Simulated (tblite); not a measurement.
Run report: GeCl₄, geometry relaxation

The run: geometry relaxation of GeCl₄, SMILES [Cl][Ge]([Cl])([Cl])[Cl]. Method and program: GFN2-xTB geometry optimisation, gas phase (tblite 0.8.0).

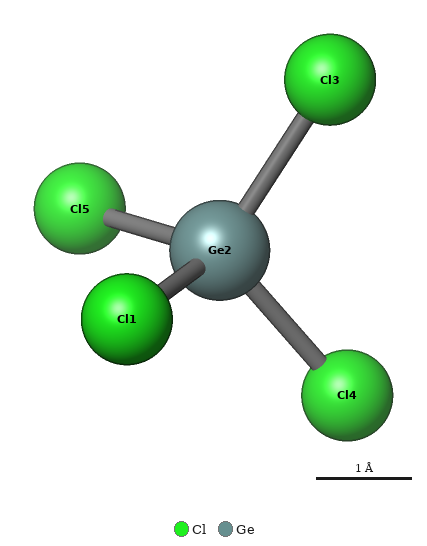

*The structure as given in the input (ball-and-stick view, seen at a tilt; atoms are numbered from 1 in the order of the input). Sticks mark near contacts.*

**Input**
```
{"job": {"kind": "relax", "xc": "GFN2-xTB", "basis": "xTB"}, "charge": 0, "multiplicity": 1}
Cl    -0.959200    -1.530900    -1.180100
Ge     0.001000    -0.018700    -0.012200
Cl     2.147700    -0.428800     0.135300
Cl    -0.281400     1.902200    -0.971500
Cl    -0.890900     0.081900     1.994100
```

The first line tells a small driver script what to run in tblite; the rest is the geometry in Å.

Run on 1 CPU thread, shared host.

Launch command:
```bash
OMP_NUM_THREADS=1 python <driver script> task.json out
```

**What the program printed**
```
step      E/eV     max force
  0    -552.94640    0.694
  1    -552.96335    0.586
  2    -552.99999    0.304
  3    -553.00178    0.169
  4    -553.00289    0.071
  5    -553.00349    0.045
  6    -553.00362    0.042
  7    -553.00388    0.049
  8    -553.00417    0.044
  9    -553.00444    0.026
 10    -553.00451    0.010
```

**Trajectory as extended XYZ (Å, eV, eV/Å), 11 frames, from step=0 to step=10**
```
5
Properties=species:S:1:pos:R:3:forces:R:3 step=0 energy=-552.94640
Cl   -0.9592   -1.5309   -1.1801    0.1010   0.1220   0.1390
Ge    0.0010   -0.0187   -0.0122    0.1710   0.2170   0.3250
Cl    2.1477   -0.4288    0.1353   -0.6340   0.0990  -0.0220
Cl   -0.2814    1.9022   -0.9715    0.0640  -0.3670   0.1810
Cl   -0.8909    0.0819    1.9941    0.2980  -0.0700  -0.6230
5
Properties=species:S:1:pos:R:3:forces:R:3 step=1 energy=-552.96335
Cl   -0.9578   -1.5292   -1.1781    0.1060   0.1290   0.1460
Ge    0.0035   -0.0156   -0.0076    0.1190   0.1570   0.2330
Cl    2.1387   -0.4274    0.1350   -0.5400   0.0840  -0.0120
Cl   -0.2804    1.8969   -0.9689    0.0580  -0.3080   0.1560
Cl   -0.8867    0.0809    1.9853    0.2570  -0.0630  -0.5230
5
Properties=species:S:1:pos:R:3:forces:R:3 step=2 energy=-552.99999
Cl   -0.9484   -1.5177   -1.1652    0.0880   0.1060   0.1290
Ge    0.0141   -0.0015    0.0133   -0.1320  -0.1020  -0.2540
Cl    2.0906   -0.4199    0.1340    0.0360  -0.0160   0.0380
Cl   -0.2753    1.8695   -0.9551    0.0130   0.0350  -0.0020
Cl   -0.8638    0.0754    1.9387   -0.0050  -0.0240   0.0890
5
Properties=species:S:1:pos:R:3:forces:R:3 step=3 energy=-553.00178
Cl   -0.9482   -1.5174   -1.1648    0.0680   0.0760   0.1030
Ge    0.0116   -0.0040    0.0083   -0.0770  -0.0480  -0.1430
Cl    2.0953   -0.4208    0.1345   -0.0390  -0.0020   0.0300
Cl   -0.2756    1.8724   -0.9563    0.0160   0.0030   0.0110
Cl   -0.8659    0.0756    1.9439    0.0320  -0.0280  -0.0010
5
Properties=species:S:1:pos:R:3:forces:R:3 step=4 energy=-553.00289
Cl   -0.9463   -1.5154   -1.1620    0.0330   0.0240   0.0580
Ge    0.0093   -0.0055    0.0040   -0.0340  -0.0030  -0.0600
Cl    2.0947   -0.4209    0.1353   -0.0520   0.0000   0.0250
Cl   -0.2752    1.8726   -0.9561    0.0130   0.0090   0.0040
Cl   -0.8653    0.0749    1.9444    0.0400  -0.0290  -0.0270
5
Properties=species:S:1:pos:R:3:forces:R:3 step=5 energy=-553.00349
Cl   -0.9439   -1.5129   -1.1583   -0.0060  -0.0330   0.0090
Ge    0.0073   -0.0061    0.0004   -0.0020   0.0310  -0.0010
Cl    2.0914   -0.4208    0.1364   -0.0310  -0.0040   0.0220
Cl   -0.2744    1.8720   -0.9554    0.0070   0.0320  -0.0110
Cl   -0.8632    0.0735    1.9425    0.0310  -0.0260  -0.0190
5
Properties=species:S:1:pos:R:3:forces:R:3 step=6 energy=-553.00362
Cl   -0.9434   -1.5128   -1.1572   -0.0120  -0.0400   0.0000
Ge    0.0070   -0.0056   -0.0002    0.0000   0.0310   0.0000
Cl    2.0897   -0.4207    0.1370   -0.0170  -0.0060   0.0210
Cl   -0.2741    1.8721   -0.9552    0.0050   0.0390  -0.0150
Cl   -0.8620    0.0727    1.9413    0.0240  -0.0240  -0.0060
5
Properties=species:S:1:pos:R:3:forces:R:3 step=7 energy=-553.00388
Cl   -0.9428   -1.5137   -1.1553   -0.0180  -0.0430  -0.0090
Ge    0.0062   -0.0040   -0.0015   -0.0010   0.0240  -0.0040
Cl    2.0866   -0.4208    0.1386    0.0070  -0.0070   0.0180
Cl   -0.2734    1.8735   -0.9555    0.0020   0.0450  -0.0200
Cl   -0.8594    0.0708    1.9394    0.0100  -0.0190   0.0150
5
Properties=species:S:1:pos:R:3:forces:R:3 step=8 energy=-553.00417
Cl   -0.9426   -1.5159   -1.1533   -0.0180  -0.0340  -0.0130
Ge    0.0051   -0.0017   -0.0036   -0.0020   0.0130  -0.0090
Cl    2.0835   -0.4212    0.1410    0.0220  -0.0070   0.0130
Cl   -0.2725    1.8767   -0.9565    0.0000   0.0390  -0.0200
Cl   -0.8562    0.0679    1.9379   -0.0020  -0.0110   0.0280
5
Properties=species:S:1:pos:R:3:forces:R:3 step=9 energy=-553.00444
Cl   -0.9430   -1.5194   -1.1517   -0.0120  -0.0140  -0.0090
Ge    0.0037    0.0008   -0.0061   -0.0010   0.0010  -0.0070
Cl    2.0815   -0.4219    0.1439    0.0210  -0.0020   0.0050
Cl   -0.2717    1.8814   -0.9582   -0.0010   0.0190  -0.0120
Cl   -0.8532    0.0648    1.9378   -0.0080  -0.0040   0.0240
5
Properties=species:S:1:pos:R:3:forces:R:3 step=10 energy=-553.00451
Cl   -0.9436   -1.5210   -1.1517   -0.0050  -0.0010  -0.0030
Ge    0.0032    0.0015   -0.0071    0.0010  -0.0020  -0.0030
Cl    2.0819   -0.4223    0.1449    0.0080   0.0020   0.0010
Cl   -0.2716    1.8837   -0.9592    0.0000   0.0020  -0.0050
Cl   -0.8527    0.0638    1.9387   -0.0040  -0.0020   0.0090
```

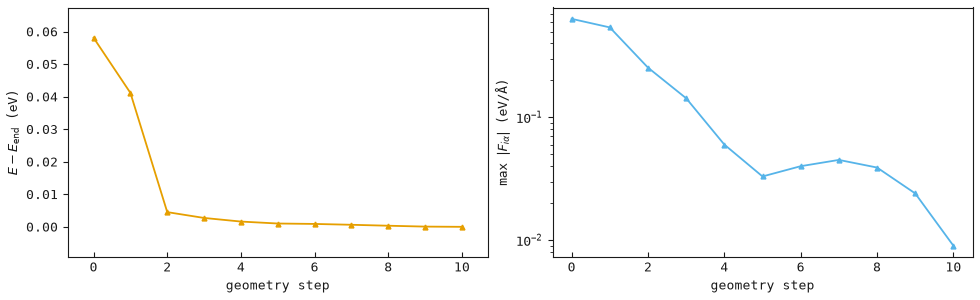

*Progress of the relaxation, step by step (steps are counted from 0).*

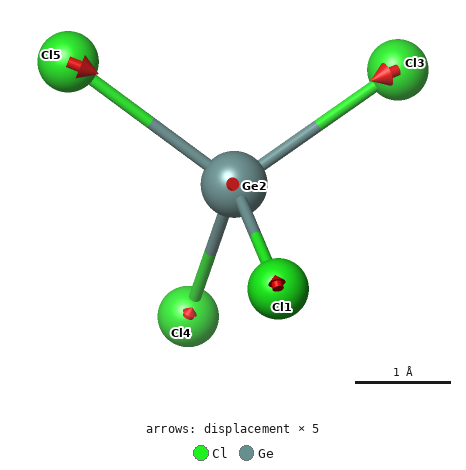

*The starting structure with the displacements as red arrows, magnified 5 times (ball-and-stick view, seen at a tilt). The two geometries are laid on each other by the best rigid fit.*

Over 10 geometry steps the energy falls by 0.058 eV. Largest force component: 0.63 eV/Å at the start, 0.009 eV/Å at the end. Cl5 moves most after the best rigid fit: 0.070 Å. By element the largest moves are Cl 0.070 Å, Ge 0.021 Å. Among the contacts that change: Ge2–Cl5 2.198 → 2.127 Å, Ge2–Cl3 2.190 → 2.127 Å, Ge2–Cl4 2.166 → 2.127 Å, Cl1–Ge2 2.138 → 2.127 Å. (Atoms are counted from 1 in the order of the input.)

**Key numbers**

```csv
quantity,value
outcome,converged
total energy,−553.0045 eV
peak memory,0.19 GiB
```

Cost: the GFN2-xTB geometry optimisation behind this (5 atoms in its input) took 0.11 s (wall time) on one thread of Arm Neoverse N1. The machine was shared with other jobs, which can slow a run.
